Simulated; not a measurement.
**HgSe: how the settings move a single-point run**

How sensitive is a single-point run of HgSe to its settings? A reference run comes first, then five runs with altered input. The cell is built on a prototype (rocksalt) and needn't be the phase found in nature.

Program: an electronic-structure code. Level of theory: reference: DFT, HSE06, plane waves, PAW. These are calculated values, not measurements.

5 further runs of the same task are left out: 5 that didn't finish.

## 1. The structure to begin with

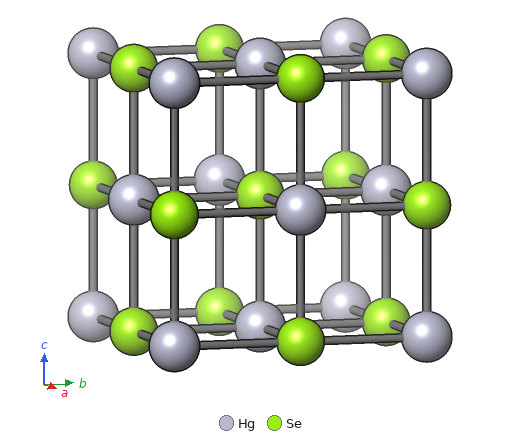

The starting structure, seen slightly off an axis (mercury light grey, selenium green). Atoms on the faces are drawn again on the opposite ones. The cell drawn here is the conventional one.

As a file:

```cif
data_structure
_symmetry_space_group_name_H-M 'P 1'
_symmetry_Int_Tables_number 1
_cell_length_a 4.0578
_cell_length_b 4.0578
_cell_length_c 4.0578
_cell_angle_alpha 60.000
_cell_angle_beta 60.000
_cell_angle_gamma 60.000
_cell_volume 47.25
loop_
_atom_site_label
_atom_site_type_symbol
_atom_site_fract_x
_atom_site_fract_y
_atom_site_fract_z
_atom_site_occupancy
Hg1 Hg 0.00000 0.00000 0.00000 1
Se1 Se 0.50000 0.50000 0.50000 1
```

## 2. Reference

Contents of input.yaml:

```yaml
crystal:
  lattice:
    - [0.0, 2.8693166983, 2.8693166983]
    - [2.8693166983, 0.0, 2.8693166983]
    - [2.8693166983, 2.8693166983, 0.0]
  atoms:
    - { symbol: Hg, position: [0.0, 0.0, 0.0] }
    - { symbol: Se, position: [0.5, 0.5, 0.5] }
kpoints:
  mp_grid: { grid: [4, 4, 4] }
hamiltonian:
  xc: hse06
scf:
  occupations: { method: fermi_dirac, width: 0.02 }
  n_extra_bands: 4
output:
  forces: true
  stress: true
  eigenvalues: true
```

The run is started by

```bash
$ dft run input.yaml --threads 4 --pin off --max-ram 3686MiB --backend cpu --events-out ev --progress --plain --runs-dir out
```

Log, shortened:

```text
Warning: output.stress: scf.convergence.dr2_threshold = 1e-7 eV (the SCF's general default) is looser than the 2e-10 eV advised for a printed stress (1e-10 eV for each atom of the cell: 2). What an SCF threshold leaves in a stress goes as its square root, and in the free energy as the [...]
Warning: output.stress: scf.exx.energy_threshold = 1e-6 eV is looser than the 2e-8 eV advised for a stress under a hybrid functional (1e-8 eV for each atom of the cell: 2). Every SCF of the exchange loop can meet its threshold on dr2 while the loop round them stops early: no threshold on [...]
Warning: RAYON_NUM_THREADS=4 ignored (pool sized by the plan → 4); use --threads N
scf.n_extra_bands = 4 over 18 filled bands (N_el = 36.0): the run solves 22 bands
[...]
Pseudopotentials: kind: paw
Pseudopotential: Hg, paw, valence charge 20, recommended cutoff 420 eV (normal), Hg.paw
Pseudopotential: Se, paw, valence charge 16, recommended cutoff 420 eV (normal), Se.paw
Functional definition: HSE06
[...]
Crystal: 2 atoms, lattice volume = 47.246 Å³
Basis set: ecut = 420 eV, 941 PW (Γ), exchange–correlation on 60×60×60 points (8 copies of the dense FFT grid, shifted against one another)
Bands: 22, of which v1, the nominal top of the filled ones, is band 18 counted from 1 (17 counted from 0)
Symmetry: 48 space group operations
Space group: Fm-3m (ITA 225), of the structure as read, at distance tolerance 3.6e-5 Å
k-points: 8 of 64
[...]
SCF iter   1: F=—  HF=-19282.574187 eV  |F-HF|=—  |Δ(HF+E_count)|=         —  Δρ=3.74e-3  dr2=8.62e-3  ethr=1.77e-3  ⟨swp⟩=7.2  Hψ=694  notcnv=0
[...]
Frozen-core exchange: fock
[...]
SCF 2 stopped early in 7 iterations: F = -19287.336601 eV  dr2 = 9.15e-6
hybrid outer 1: dexx = +1.232e-2 eV, tail = 8.85e-5 eV
[...]
Frozen-core exchange: fock
[...]
SCF iter   5: F=-19287.336790 eV  HF=-19287.336790 eV  |F-HF|=2.39e-9  |Δ(HF+E_count)|=   1.07e-7  Δρ=2.37e-6  dr2=1.05e-8  ethr=1.02e-11  ⟨swp⟩=4.0  Hψ=556  notcnv=0
[...]
hybrid outer 2: dexx = +6.078e-7 eV, tail = 4.91e-8 eV, Δε = 3.82e-3 eV (about 1.35e-4 eV left of the loop's levels)
hybrid SCF converged: 2 outer / 12 inner (+7 warm-up), last move |dexx| = 6.08e-7 eV, tail = 4.91e-8 eV
Stability not checked: this state was not tested for a lower state beside it, because the functional holds exact exchange (a hybrid, or Hartree-Fock), whose exchange loop this test does not read (fock_operator; see scf.lower_state_search)
Free energy (F): -19287.336790 eV
Frozen-core exchange: fock
[...]
E sigma→0 (E₀):  -19287.335056 eV
Entropy (-TS):   -0.003468 eV (-1.734 meV/atom)
Fermi energy:    11.179443 eV
[...]
--- Forces (eV/Å), atoms counted from 1 ---
  atom   1  Hg    -0.00000000     0.00000000     0.00000000
  atom   2  Se    -0.00000000     0.00000000    -0.00000000
[...]
--- Stress (GPa, compression-positive) ---
        0.377746       0.000000       0.000000
       -0.000000       0.377746      -0.000000
       -0.000000      -0.000000       0.377746
  P = ⅓ Tr σ = 0.3777 GPa (3.777 kbar)
--- Band table (eV; the first three rows and the last of 8) ---
  k-point 0: bands = ["-108.2470", "-55.4586", "-55.4586", "-55.4586", "-40.0869", "-40.0869", "-40.0830", "-40.0830", "-40.0830", "-3.7570", "3.3163", "3.3163", "3.3513", "3.3513", "3.3513", "9.8603", "9.8603", "9.8603", "10.2677", "21.0764", "21.0764", "21.0764"]
[...]
```

Run time: 37 s. Hardware: 4 threads of an x86-64 CPU, shared host; peak memory 0.78 GiB.

## 3. Changed: exchange pbe, correlation pbe, coeff 0.4, omega 0.1

input.yaml: that of step 2 with these lines changed.

```diff
@@ -11,3 +11,3 @@
 hamiltonian:
-  xc: hse06
+  xc: { exchange: pbe, correlation: pbe, exx: { coeff: 0.4, omega: 0.1 } }
 scf:
```

The run is started by

```bash
$ dft run input.yaml --threads 4 --pin off --max-ram 3686MiB --backend cpu --events-out ev --progress --plain --runs-dir out
```

Log, shortened:

```text
Warning: output.stress: scf.convergence.dr2_threshold = 1e-7 eV (the SCF's general default) is looser than the 2e-10 eV advised for a printed stress (1e-10 eV for each atom of the cell: 2). What an SCF threshold leaves in a stress goes as its square root, and in the free energy as the [...]
Warning: output.stress: scf.exx.energy_threshold = 1e-6 eV is looser than the 2e-8 eV advised for a stress under a hybrid functional (1e-8 eV for each atom of the cell: 2). Every SCF of the exchange loop can meet its threshold on dr2 while the loop round them stops early: no threshold on [...]
Warning: RAYON_NUM_THREADS=4 ignored (pool sized by the plan → 4); use --threads N
scf.n_extra_bands = 4 over 18 filled bands (N_el = 36.0): the run solves 22 bands
[...]
[... 3 set-up lines as earlier in the session ...]
Functional definition: unnamed
[...]
Crystal: 2 atoms, lattice volume = 47.246 Å³
Basis set: ecut = 420 eV, 941 PW (Γ), exchange–correlation on 60×60×60 points (8 copies of the dense FFT grid, shifted against one another)
[...]
Frozen-core exchange: fock
[...]
SCF iter   2: F=-19290.303959 eV  HF=-19290.303959 eV  |F-HF|=5.82e-11  |Δ(HF+E_count)|=   3.57e-9  Δρ=8.03e-7  dr2=2.85e-10  ethr=3.32e-11  ⟨swp⟩=3.5  Hψ=394  notcnv=0
[...]
hybrid outer 4: dexx = +1.481e-9 eV, tail = 7.34e-10 eV, Δε = 1.23e-4 eV (about 2.12e-5 eV left of the loop's levels), ΔF = 6.63e-29 eV/Å (tail 3.52e-29)
hybrid SCF converged: 4 outer / 19 inner (+7 warm-up), last move |dexx| = 1.48e-9 eV, tail = 7.34e-10 eV
Stability not checked: this state was not tested for a lower state beside it, because the functional holds exact exchange (a hybrid, or Hartree-Fock), whose exchange loop this test does not read (fock_operator; see scf.lower_state_search)
Free energy (F): -19290.303959 eV
Frozen-core exchange: fock
[...]
E sigma→0 (E₀):  -19290.302226 eV
Entropy (-TS):   -0.003466 eV (-1.733 meV/atom)
Fermi energy:    10.736919 eV
[...]
--- Forces (eV/Å), atoms counted from 1 ---
  atom   1  Hg     0.00000000    -0.00000000    -0.00000000
  atom   2  Se    -0.00000000     0.00000000    -0.00000000
[...]
--- Stress (GPa, compression-positive) ---
       -1.213435       0.000000      -0.000000
        0.000000      -1.213435       0.000000
       -0.000000       0.000000      -1.213435
  P = ⅓ Tr σ = -1.2134 GPa (-12.134 kbar)
--- Band table (eV; the first three rows and the last of 8) ---
[... band rows left out ...]
[...]
```

Run time: 41 s. Hardware: 4 threads of an x86-64 CPU, shared host; peak memory 0.78 GiB.

A change of functional puts the total energy on another scale; the pressure goes from 0.4 to -1.2 GPa. At this fixed cell a lower pressure means that this functional prefers a smaller volume than the reference.

## 4. Variant: exchange pbe, correlation pbe, coeff 0.05

input.yaml: that of step 2 with these lines changed.

```diff
@@ -11,3 +11,3 @@
 hamiltonian:
-  xc: hse06
+  xc: { exchange: pbe, correlation: pbe, exx: { coeff: 0.05 } }
 scf:
```

The run is started by

```bash
$ dft run input.yaml --threads 4 --pin off --max-ram 3686MiB --backend cpu --events-out ev --progress --plain --runs-dir out
```

Log, shortened:

```text
Warning: output.stress: scf.convergence.dr2_threshold = 1e-7 eV (the SCF's general default) is looser than the 2e-10 eV advised for a printed stress (1e-10 eV for each atom of the cell: 2). What an SCF threshold leaves in a stress goes as its square root, and in the free energy as the [...]
Warning: output.stress: scf.exx.energy_threshold = 1e-6 eV is looser than the 2e-8 eV advised for a stress under a hybrid functional (1e-8 eV for each atom of the cell: 2). Every SCF of the exchange loop can meet its threshold on dr2 while the loop round them stops early: no threshold on [...]
Warning: RAYON_NUM_THREADS=4 ignored (pool sized by the plan → 4); use --threads N
scf.n_extra_bands = 4 over 18 filled bands (N_el = 36.0): the run solves 22 bands
[...]
[... 4 set-up lines as earlier in the session ...]
[...]
Crystal: 2 atoms, lattice volume = 47.246 Å³
Basis set: ecut = 420 eV, 941 PW (Γ), exchange–correlation on 60×60×60 points (8 copies of the dense FFT grid, shifted against one another)
[...]
Frozen-core exchange: fock
[...]
hybrid outer 1: dexx = +1.520e-4 eV, tail = 1.96e-7 eV
Frozen-core exchange: fock
[...]
SCF iter   4: F=-19282.905801 eV  HF=-19282.905801 eV  |F-HF|=3.59e-9  |Δ(HF+E_count)|=   1.13e-5  Δρ=4.34e-6  dr2=5.06e-9  ethr=1.80e-12 (applied; sched 1.00e-12)  ⟨swp⟩=4.2  Hψ=606  notcnv=0
[...]
hybrid outer 2: dexx = +8.077e-10 eV, tail = 1.26e-8 eV, Δε = 1.77e-4 eV (about 6.56e-5 eV left of the loop's levels)
hybrid SCF converged: 2 outer / 11 inner (+7 warm-up), last move |dexx| = 8.08e-10 eV, tail = 1.26e-8 eV
Stability not checked: this state was not tested for a lower state beside it, because the functional holds exact exchange (a hybrid, or Hartree-Fock), whose exchange loop this test does not read (fock_operator; see scf.lower_state_search)
Free energy (F): -19282.905801 eV
Frozen-core exchange: fock
[...]
E sigma→0 (E₀):  -19282.904068 eV
Entropy (-TS):   -0.003466 eV (-1.733 meV/atom)
Fermi energy:    11.549411 eV
[...]
--- Forces (eV/Å), atoms counted from 1 ---
  atom   1  Hg    -0.00000000     0.00000000    -0.00000000
  atom   2  Se     0.00000000    -0.00000000    -0.00000000
[...]
--- Stress (GPa, compression-positive) ---
        2.183878      -0.000000       0.000000
        0.000000       2.183878      -0.000000
        0.000000      -0.000000       2.183878
  P = ⅓ Tr σ = 2.1839 GPa (21.839 kbar)
--- Band table (eV; the first three rows and the last of 8) ---
[... band rows left out ...]
[...]
```

Wall time 30 s (4 threads of an x86-64 CPU, shared host); peak memory 0.77 GiB.

After a change of functional the difference of the totals has no physical meaning; the pressure goes from 0.4 to 2.2 GPa. At this fixed cell a higher pressure means that this functional prefers a larger volume than the reference.

## 5. Changed: exchange pbe, correlation pbe, coeff 0.15, omega 0.1

input.yaml: that of step 2 with these lines changed.

```diff
@@ -11,3 +11,3 @@
 hamiltonian:
-  xc: hse06
+  xc: { exchange: pbe, correlation: pbe, exx: { coeff: 0.15, omega: 0.1 } }
 scf:
```

The run is started by

```bash
$ dft run input.yaml --threads 4 --pin off --max-ram 3686MiB --backend cpu --events-out ev --progress --plain --runs-dir out
```

Log, shortened:

```text
Warning: output.stress: scf.convergence.dr2_threshold = 1e-7 eV (the SCF's general default) is looser than the 2e-10 eV advised for a printed stress (1e-10 eV for each atom of the cell: 2). What an SCF threshold leaves in a stress goes as its square root, and in the free energy as the [...]
Warning: output.stress: scf.exx.energy_threshold = 1e-6 eV is looser than the 2e-8 eV advised for a stress under a hybrid functional (1e-8 eV for each atom of the cell: 2). Every SCF of the exchange loop can meet its threshold on dr2 while the loop round them stops early: no threshold on [...]
Warning: RAYON_NUM_THREADS=4 ignored (pool sized by the plan → 4); use --threads N
scf.n_extra_bands = 4 over 18 filled bands (N_el = 36.0): the run solves 22 bands
[...]
[... 4 set-up lines as earlier in the session ...]
[...]
Crystal: 2 atoms, lattice volume = 47.246 Å³
Basis set: ecut = 420 eV, 941 PW (Γ), exchange–correlation on 60×60×60 points (8 copies of the dense FFT grid, shifted against one another)
[...]
hybrid outer 1: dexx = +3.486e-3 eV, tail = 1.30e-5 eV
[...]
Frozen-core exchange: fock
[...]
SCF iter   5: F=-19285.409333 eV  HF=-19285.409333 eV  |F-HF|=2.43e-9  |Δ(HF+E_count)|=   6.64e-9  Δρ=2.33e-6  dr2=2.37e-9  ethr=6.26e-12  ⟨swp⟩=3.0  Hψ=468  notcnv=0
[...]
hybrid outer 2: dexx = +6.585e-8 eV, tail = 9.76e-9 eV, Δε = 1.91e-3 eV (about 7.69e-5 eV left of the loop's levels)
hybrid SCF converged: 2 outer / 14 inner (+7 warm-up), last move |dexx| = 6.59e-8 eV, tail = 9.76e-9 eV
Stability not checked: this state was not tested for a lower state beside it, because the functional holds exact exchange (a hybrid, or Hartree-Fock), whose exchange loop this test does not read (fock_operator; see scf.lower_state_search)
Free energy (F): -19285.409333 eV
Frozen-core exchange: fock
[...]
E sigma→0 (E₀):  -19285.407600 eV
Entropy (-TS):   -0.003466 eV (-1.733 meV/atom)
Fermi energy:    11.327082 eV
[...]
--- Forces (eV/Å), atoms counted from 1 ---
  atom   1  Hg    -0.00000000     0.00000000    -0.00000000
  atom   2  Se    -0.00000000     0.00000000    -0.00000000
[...]
--- Stress (GPa, compression-positive) ---
        1.111435       0.000000       0.000000
       -0.000000       1.111435      -0.000000
       -0.000000       0.000000       1.111435
  P = ⅓ Tr σ = 1.1114 GPa (11.114 kbar)
--- Band table (eV; the first three rows and the last of 8) ---
[... band rows left out ...]
[...]
```

It took 33 s on 4 threads of an x86-64 CPU, shared host; peak memory 0.78 GiB.

A change of functional puts the total energy on another scale; the pressure goes from 0.4 to 1.1 GPa. At this fixed cell a higher pressure means that this functional prefers a larger volume than the reference.

## 6. Changed: exchange pbe, correlation pbe, coeff 0.1, omega 0.3

input.yaml: that of step 2 with these lines changed.

```diff
@@ -11,3 +11,3 @@
 hamiltonian:
-  xc: hse06
+  xc: { exchange: pbe, correlation: pbe, exx: { coeff: 0.1, omega: 0.3 } }
 scf:
```

The run is started by

```bash
$ dft run input.yaml --threads 4 --pin off --max-ram 3686MiB --backend cpu --events-out ev --progress --plain --runs-dir out
```

Log, shortened:

```text
Warning: output.stress: scf.convergence.dr2_threshold = 1e-7 eV (the SCF's general default) is looser than the 2e-10 eV advised for a printed stress (1e-10 eV for each atom of the cell: 2). What an SCF threshold leaves in a stress goes as its square root, and in the free energy as the [...]
Warning: output.stress: scf.exx.energy_threshold = 1e-6 eV is looser than the 2e-8 eV advised for a stress under a hybrid functional (1e-8 eV for each atom of the cell: 2). Every SCF of the exchange loop can meet its threshold on dr2 while the loop round them stops early: no threshold on [...]
Warning: RAYON_NUM_THREADS=4 ignored (pool sized by the plan → 4); use --threads N
scf.n_extra_bands = 4 over 18 filled bands (N_el = 36.0): the run solves 22 bands
[...]
[... 4 set-up lines as earlier in the session ...]
[...]
Crystal: 2 atoms, lattice volume = 47.246 Å³
Basis set: ecut = 420 eV, 941 PW (Γ), exchange–correlation on 60×60×60 points (8 copies of the dense FFT grid, shifted against one another)
[...]
hybrid outer 1: dexx = +6.169e-4 eV, tail = 1.76e-6 eV
[...]
Frozen-core exchange: fock
[...]
SCF iter   2: F=-19284.448550 eV  HF=-19284.448550 eV  |F-HF|=1.20e-9  |Δ(HF+E_count)|=   5.74e-8  Δρ=2.88e-6  dr2=1.38e-9  ethr=6.15e-10  ⟨swp⟩=3.0  Hψ=422  notcnv=0
[...]
hybrid outer 2: dexx = +1.201e-8 eV, tail = 1.30e-8 eV, Δε = 5.89e-4 eV (about 6.33e-5 eV left of the loop's levels)
hybrid SCF converged: 2 outer / 8 inner (+7 warm-up), last move |dexx| = 1.20e-8 eV, tail = 1.30e-8 eV
Stability not checked: this state was not tested for a lower state beside it, because the functional holds exact exchange (a hybrid, or Hartree-Fock), whose exchange loop this test does not read (fock_operator; see scf.lower_state_search)
Free energy (F): -19284.448550 eV
Frozen-core exchange: fock
[...]
E sigma→0 (E₀):  -19284.446814 eV
Entropy (-TS):   -0.003471 eV (-1.735 meV/atom)
Fermi energy:    11.500842 eV
[...]
--- Forces (eV/Å), atoms counted from 1 ---
  atom   1  Hg     0.00000000    -0.00000000     0.00000000
  atom   2  Se     0.00000000    -0.00000000    -0.00000000
[...]
--- Stress (GPa, compression-positive) ---
        1.845289       0.000000       0.000000
       -0.000000       1.845289      -0.000000
       -0.000000       0.000000       1.845289
  P = ⅓ Tr σ = 1.8453 GPa (18.453 kbar)
--- Band table (eV; the first three rows and the last of 8) ---
[... band rows left out ...]
[...]
```

Run time: 32 s. Hardware: 4 threads of an x86-64 CPU, shared host; peak memory 0.78 GiB.

After a change of functional the difference of the totals has no physical meaning; the pressure goes from 0.4 to 1.8 GPa. At this fixed cell a higher pressure means that this functional prefers a larger volume than the reference.

## 7. Variant: occupations.width 0.2

input.yaml: that of step 2 with these lines changed.

```diff
@@ -13,3 +13,3 @@
 scf:
-  occupations: { method: fermi_dirac, width: 0.02 }
+  occupations: { method: fermi_dirac, width: 0.2 }
   n_extra_bands: 4
```

The run is started by

```bash
$ dft run input.yaml --threads 4 --pin off --max-ram 3686MiB --backend cpu --events-out ev --progress --plain --runs-dir out
```

Log, shortened:

```text
Warning: output.stress: scf.convergence.dr2_threshold = 1e-7 eV (the SCF's general default) is looser than the 2e-10 eV advised for a printed stress (1e-10 eV for each atom of the cell: 2). What an SCF threshold leaves in a stress goes as its square root, and in the free energy as the [...]
Warning: output.stress: scf.exx.energy_threshold = 1e-6 eV is looser than the 2e-8 eV advised for a stress under a hybrid functional (1e-8 eV for each atom of the cell: 2). Every SCF of the exchange loop can meet its threshold on dr2 while the loop round them stops early: no threshold on [...]
Warning: RAYON_NUM_THREADS=4 ignored (pool sized by the plan → 4); use --threads N
scf.n_extra_bands = 4 over 18 filled bands (N_el = 36.0): the run solves 22 bands
[...]
[... 4 set-up lines as earlier in the session ...]
[...]
Crystal: 2 atoms, lattice volume = 47.246 Å³
Basis set: ecut = 420 eV, 941 PW (Γ), exchange–correlation on 60×60×60 points (8 copies of the dense FFT grid, shifted against one another)
[...]
hybrid outer 1: dexx = +1.433e-2 eV, tail = 7.68e-5 eV
[...]
Frozen-core exchange: fock
[...]
SCF iter   4: F=-19287.384824 eV  HF=-19287.384824 eV  |F-HF|=4.58e-9  |Δ(HF+E_count)|=   3.17e-7  Δρ=2.54e-6  dr2=2.43e-9  ethr=4.27e-11  ⟨swp⟩=4.1  Hψ=551  notcnv=0
[...]
hybrid outer 2: dexx = +5.798e-7 eV, tail = 4.33e-8 eV, Δε = 1.50e-3 eV (about 4.88e-5 eV left of the loop's levels)
hybrid SCF converged: 2 outer / 10 inner (+8 warm-up), last move |dexx| = 5.80e-7 eV, tail = 4.33e-8 eV
Stability not checked: this state was not tested for a lower state beside it, because the functional holds exact exchange (a hybrid, or Hartree-Fock), whose exchange loop this test does not read (fock_operator; see scf.lower_state_search)
Free energy (F): -19287.384825 eV
Frozen-core exchange: fock
[...]
E sigma→0 (E₀):  -19287.350533 eV
Entropy (-TS):   -0.068584 eV (-34.292 meV/atom)
Fermi energy:    11.356769 eV
[...]
--- Forces (eV/Å), atoms counted from 1 ---
  atom   1  Hg    -0.00000000    -0.00000000    -0.00000000
  atom   2  Se    -0.00000000     0.00000000    -0.00000000
[...]
--- Stress (GPa, compression-positive) ---
        0.510170       0.000000       0.000000
        0.000000       0.510170      -0.000000
       -0.000000      -0.000000       0.510170
  P = ⅓ Tr σ = 0.5102 GPa (5.102 kbar)
--- Band table (eV; the first three rows and the last of 8) ---
[... band rows left out ...]
[...]
```

Run time: 26 s. Hardware: 4 threads of an x86-64 CPU, shared host; peak memory 0.78 GiB.

Changing the smearing moves the energy by -7.7 meV/atom (σ→0 values). Cost: 18 SCF cycles against 19.

## 8. All runs together

```
                                                    run     ending        energy change  pressure (GPa)  gap (eV)  force (eV/Å)  cycles  time
                                              reference  converged                    0             0.4      0.00          0.00      19  37 s
 1: exchange pbe, correlation pbe, coeff 0.4, omega 0.1  converged       not comparable            -1.2      0.00          0.00      26  41 s
           2: exchange pbe, correlation pbe, coeff 0.05  converged       not comparable             2.2      0.00          0.00      18  30 s
3: exchange pbe, correlation pbe, coeff 0.15, omega 0.1  converged       not comparable             1.1      0.00          0.00      21  33 s
 4: exchange pbe, correlation pbe, coeff 0.1, omega 0.3  converged       not comparable             1.8      0.00          0.00      15  32 s
                               5: occupations.width 0.2  converged  -7.7 meV/atom (σ→0)             0.5      0.00          0.00      18  26 s
```

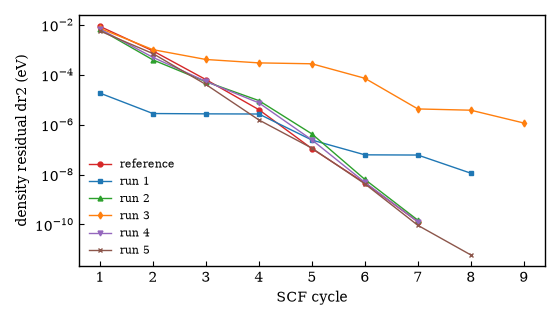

Residual by cycle in the longest SCF loop of each run; runs are numbered as in the table.

What this shows: «occupations.width 0.2» moves the energy by -7.7 meV/atom.
